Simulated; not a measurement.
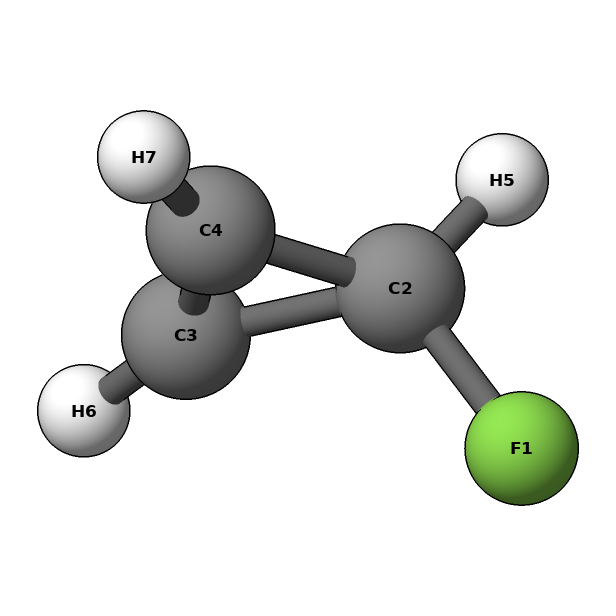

The questions are on Mulliken charges. The computed structure is the end point of a PBE0-D4/def2-TZVP optimisation. No frequency run is at hand to confirm it as a minimum. Properties computed with RKS PBE0-D4/def2-TZVP.

Q: Which atom carries the highest charge (most positive or least negative)?

A: H6, H7 (0.17 e).

Q: And the lowest?

A: F1 (−0.24 e).

List the Mulliken charges.

| atom | value (e) |
| --- | --- |
| F1 | −0.24 |
| C2 | 0.04 |
| C3 | −0.12 |
| C4 | −0.12 |
| H5 | 0.10 |
| H6 | 0.17 |
| H7 | 0.17 |

Mulliken values depend strongly on the basis set and can even reverse the polarity of a bond.

The PBE0-D4/def2-TZVP run behind this (7 atoms in its input) needed 84 s (wall time) on 2 threads of Arm Neoverse V1. The host was shared, and the program was a development build.
